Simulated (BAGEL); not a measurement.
# GaNH3OF (SMILES [NH2][Ga]([OH])[F]): HF/3-21G (density fitting with qzvpp-jkfit)

Aim: the vertical singlet–triplet gap of GaNH3OF at HF/3-21G (density fitting with qzvpp-jkfit), from 2 runs. 

Program for the calculation: BAGEL 1.2.2.

3 further runs of the same task are left out: 1 that didn't finish, 2 set aside as unsound or not needed.

### 1 The system as given

The species is GaNH3OF (7 atoms), meant as a singlet with charge 0. As SMILES, `[NH2][Ga]([OH])[F]`. The shape comes from GFN2-xTB, which is rough for such elements, and wasn't checked as a minimum. This is one conformer, not always the lowest.

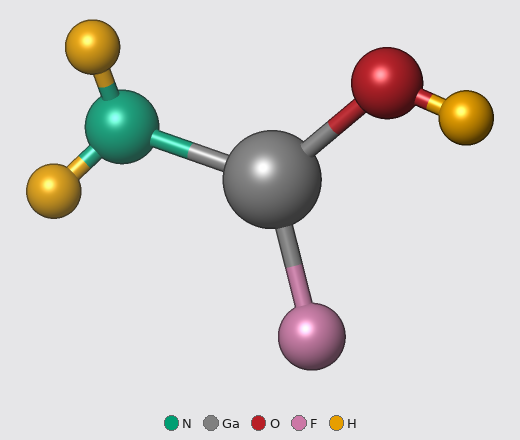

The structure, seen from a chosen angle (nitrogen teal, gallium grey, oxygen red, fluorine pink, hydrogen amber).

### 2 The energy at HF/3-21G (density fitting with qzvpp-jkfit)

The input, job.json:

```json
{ "bagel" : [

{
  "title" : "molecule",
  "basis" : "3-21g",
  "df_basis" : "qzvpp-jkfit",
  "angstrom" : "true",
  "geometry" : [
    { "atom" : "N", "xyz" : [      -0.851490,       1.158230,      -0.376200 ] },
    { "atom" : "Ga", "xyz" : [       0.088290,      -0.390130,      -0.089880 ] },
    { "atom" : "O", "xyz" : [       1.675530,      -0.467200,       0.604310 ] },
    { "atom" : "F", "xyz" : [      -0.564390,      -1.928440,      -0.626470 ] },
    { "atom" : "H", "xyz" : [      -1.859620,       1.039050,      -0.412920 ] },
    { "atom" : "H", "xyz" : [      -0.620660,       1.898260,       0.278580 ] },
    { "atom" : "H", "xyz" : [       2.132330,      -1.309770,       0.622580 ] }
  ]
},

{ "title" : "hf" },

{ "title" : "print", "file" : "orbitals.molden", "orbitals" : "true" }

]}
```

Started as:

```sh
$ BAGEL_NUM_THREADS=1 BAGEL job.json > job.out
```

What it wrote:

```text
* using 1 threads per process

  ===============================================================
  ===============================================================

  *** Geometry ***

  { "atom" : "N", "xyz" : [     -1.609083,      2.188737,     -0.710915 ] },
  { "atom" : "Ga", "xyz" : [      0.166844,     -0.737239,     -0.169849 ] },
  { "atom" : "O", "xyz" : [      3.166293,     -0.882880,      1.141980 ] },
  { "atom" : "F", "xyz" : [     -1.066543,     -3.644223,     -1.183857 ] },
  { "atom" : "H", "xyz" : [     -3.514172,      1.963520,     -0.780306 ] },
  { "atom" : "H", "xyz" : [     -1.172877,      3.587192,      0.526440 ] },
  { "atom" : "H", "xyz" : [      4.029520,     -2.475107,      1.176506 ] },

  Number of auxiliary basis functions:      551

  Since a DF basis is specified, we compute 2- and 3-index integrals:
    o Being stored without compression. Storage requirement is 0.013 GB

  Number of basis functions:       55
  Number of electrons      :       58

    * METHOD: MOLECULE                             0.25

  *** RHF ***

  === Nuclear Repulsion ===
   295.7176864053

      * DIIS with orbital gradients will be used.

  === RHF iteration (3-21g) ===
      0      -2142.95394590          0.03481806           0.07
      1      -2143.14052435          0.01946039           0.07
      2      -2143.21505264          0.00107376           0.07
      3      -2143.21564401          0.00039030           0.07
      4      -2143.21569360          0.00012035           0.07
      5      -2143.21570490          0.00002948           0.07
      6      -2143.21570579          0.00000639           0.07
      7      -2143.21570582          0.00000267           0.07
      8      -2143.21570583          0.00000099           0.07
      9      -2143.21570583          0.00000032           0.07
     10      -2143.21570583          0.00000014           0.07
     11      -2143.21570583          0.00000004           0.07
     12      -2143.21570583          0.00000002           0.07
     13      -2143.21570583          0.00000001           0.07
    * SCF iteration converged.

    * Permanent dipole moment:
           (    0.222809,    -0.216432,    -0.611708) a.u.

    * METHOD: HF                                   1.17

    * METHOD: PRINT                                0.01

  ===============================================================
```

Wall time 1.6 s (1 thread of Arm Neoverse V2, shared host); peak memory 0.098 GiB.

### 3 The triplet at the same level

The input, input.json:

```json
{ "bagel" : [

{
  "title" : "molecule",
  "basis" : "3-21g",
  "df_basis" : "qzvpp-jkfit",
  "angstrom" : "true",
  "geometry" : [
    { "atom" : "N", "xyz" : [      -0.851490,       1.158230,      -0.376200 ] },
    { "atom" : "Ga", "xyz" : [       0.088290,      -0.390130,      -0.089880 ] },
    { "atom" : "O", "xyz" : [       1.675530,      -0.467200,       0.604310 ] },
    { "atom" : "F", "xyz" : [      -0.564390,      -1.928440,      -0.626470 ] },
    { "atom" : "H", "xyz" : [      -1.859620,       1.039050,      -0.412920 ] },
    { "atom" : "H", "xyz" : [      -0.620660,       1.898260,       0.278580 ] },
    { "atom" : "H", "xyz" : [       2.132330,      -1.309770,       0.622580 ] }
  ]
},

{
  "title" : "uhf",
  "nopen" : 2
},

{
  "title" : "print",
  "file" : "orbitals.molden",
  "orbitals" : "true"
}

]}
```

Started as:

```sh
$ BAGEL_NUM_THREADS=1 BAGEL input.json > input.out
```

What it wrote:

```text
* using 1 threads per process

  ===============================================================
  ===============================================================

  *** Geometry ***

  { "atom" : "N", "xyz" : [     -1.609083,      2.188737,     -0.710915 ] },
  { "atom" : "Ga", "xyz" : [      0.166844,     -0.737239,     -0.169849 ] },
  { "atom" : "O", "xyz" : [      3.166293,     -0.882880,      1.141980 ] },
  { "atom" : "F", "xyz" : [     -1.066543,     -3.644223,     -1.183857 ] },
  { "atom" : "H", "xyz" : [     -3.514172,      1.963520,     -0.780306 ] },
  { "atom" : "H", "xyz" : [     -1.172877,      3.587192,      0.526440 ] },
  { "atom" : "H", "xyz" : [      4.029520,     -2.475107,      1.176506 ] },

  Number of auxiliary basis functions:      551

  Since a DF basis is specified, we compute 2- and 3-index integrals:
    o Being stored without compression. Storage requirement is 0.013 GB

  Number of basis functions:       55
  Number of electrons      :       58

    * METHOD: MOLECULE                             0.25

  *** Open-shell HF ***

  === Nuclear Repulsion ===
   295.7176864053

      * DIIS with orbital gradients will be used.

  === UHF iteration (3-21g) ===
      0      -2142.76257738          0.06333745           0.15
      1      -2142.93740199          0.04240069           0.15
      2      -2142.99766974          0.02708324           0.15
      3      -2143.03573668          0.00139175           0.15
      4      -2143.03735911          0.00091890           0.15
      5      -2143.03818065          0.00057843           0.15
      6      -2143.03888214          0.00036742           0.15
      7      -2143.03926992          0.00022682           0.15
      8      -2143.03940061          0.00014486           0.15
      9      -2143.03945015          0.00009545           0.14
     10      -2143.03947017          0.00005190           0.15
     11      -2143.03947313          0.00003093           0.15
     12      -2143.03947367          0.00001718           0.15
     13      -2143.03947388          0.00001019           0.15
     14      -2143.03947399          0.00000506           0.15
     15      -2143.03947401          0.00000294           0.15
     16      -2143.03947402          0.00000210           0.14
     17      -2143.03947403          0.00000167           0.14
     18      -2143.03947403          0.00000115           0.14
     19      -2143.03947404          0.00000063           0.14
     20      -2143.03947404          0.00000044           0.14
     21      -2143.03947404          0.00000029           0.14
     22      -2143.03947404          0.00000017           0.14
     23      -2143.03947404          0.00000009           0.14
     24      -2143.03947404          0.00000006           0.14
     25      -2143.03947404          0.00000004           0.14
     26      -2143.03947404          0.00000003           0.14
     27      -2143.03947404          0.00000002           0.14
     28      -2143.03947404          0.00000001           0.14
     29      -2143.03947404          0.00000001           0.14
    * SCF iteration converged.

    * S^2 (UHF) is 2.0097

    * Permanent dipole moment:
           (    0.566220,    -1.842519,     0.767479) a.u.

    * METHOD: UHF                                  4.53

    * METHOD: PRINT                                0.01

  ===============================================================
```

It took 5.1 s on 1 thread of Arm Neoverse V2, shared host; peak memory 0.098 GiB.

### 4 Outcome

At HF/3-21G (density fitting with qzvpp-jkfit):

```
                                        quantity           value
                           singlet: total energy  -2143.21571 Eh
                          singlet: dipole moment          1.74 D
                            singlet: HOMO energy       -11.04 eV
                            singlet: LUMO energy         2.67 eV
                          singlet: HOMO–LUMO gap        13.72 eV
                           triplet: total energy  -2143.03947 Eh
                          triplet: dipole moment          5.27 D
                                   triplet: ⟨S²⟩           2.010
vertical energy of the triplet above the singlet        4.796 eV
```

What this shows: At this shape the triplet lies 4.80 eV (111 kcal/mol) above the singlet.
